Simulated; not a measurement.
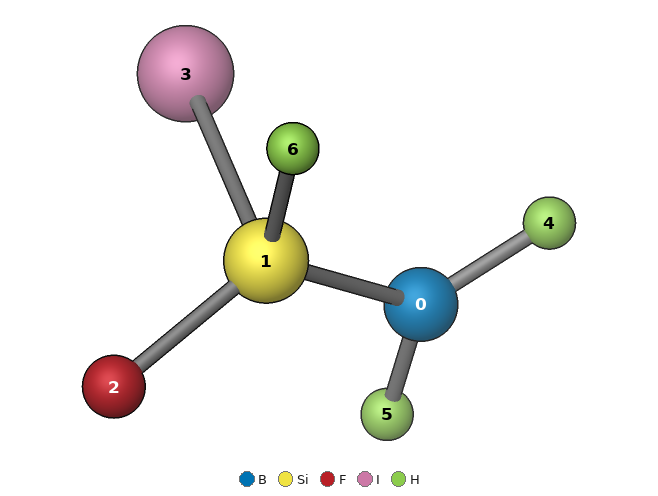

Starting geometry of the run. Atoms are numbered from 0, in the order of the input.

Input:

```yaml
crystal:
  periodic: [false, false, false]
  atoms:
    - {symbol: B, position_ang: [-0.145003, 0.930719, 0.568285]}
    - {symbol: Si, position_ang: [0.580112, -0.616301, -0.354379]}
    - {symbol: F, position_ang: [1.135370, -0.541412, -1.843806]}
    - {symbol: I, position_ang: [-1.929696, -0.758593, -0.343333]}
    - {symbol: H, position_ang: [-0.308075, 0.863868, 1.747810]}
    - {symbol: H, position_ang: [-0.373354, 1.923057, -0.051126]}
    - {symbol: H, position_ang: [1.101846, -1.869439, 0.230849]}
basis:
  gaussian: {orbitals: def2-SVP}
hamiltonian: {xc: {name: PBE}}
md: {timestep: 0.5 fs, n_steps: 50, ensemble: nvt_nose_hoover, temperature: 300, initial_velocities: maxwell_boltzmann, seed: 329}
```

Command:

```sh
dft run in.yaml --threads 2 --pin off --events-out ev --progress --plain --max-ram 4352MiB
```

What the program printed (its end):

```
mean field -19408.39887677 eV, -713.2455032362 hartree, gradient 1.6e-5 eV, S^2 0.000000; 1 other end points of the search recorded, 0 dependent functions left out
the calculation of the forces begins
reference -19408.39890881 eV, -713.2455044133 hartree; 28, 28 occupied and 59, 59 virtual orbitals, 988 factors
md step    50: t =    25.00 fs  T =   156.9 K  F+E_penalty+E_count = -19408.39887677 eV  E_kin = 0.101409 eV  conserved = -19408.29994549 eV  (28 SCF iters)
Total energy: -19408.39890881 eV, -713.2455044133 hartree
Atom 0 at    -0.107278     1.022251     0.629985 Å, force     0.621293    -1.337580    -0.892641 eV/Å
Atom 1 at     0.580571    -0.621889    -0.324756 Å, force     0.386112    -0.333155     0.911858 eV/Å
Atom 2 at     1.094735    -0.546021    -1.870768 Å, force     0.143927    -0.020625    -0.177946 eV/Å
Atom 3 at    -1.929454    -0.764334    -0.351644 Å, force    -0.211619     0.104752     0.140926 eV/Å
Atom 4 at    -0.199990     0.896254     1.813095 Å, force    -0.243852     0.220716     0.424844 eV/Å
Atom 5 at    -0.232888     1.963565    -0.099527 Å, force    -0.232358     0.405907     0.053358 eV/Å
Atom 6 at     1.171356    -1.958642     0.281358 Å, force    -0.463503     0.959985    -0.460400 eV/Å
Dipole moment:     0.060227    -0.115481     0.152811 e Å
```

Self-consistency was reached.

Time and hardware: the run behind this (7 atoms in its input) took 73 s (wall time) on 2 threads of Arm Neoverse V1. The host was shared with other jobs. The program was a development build.
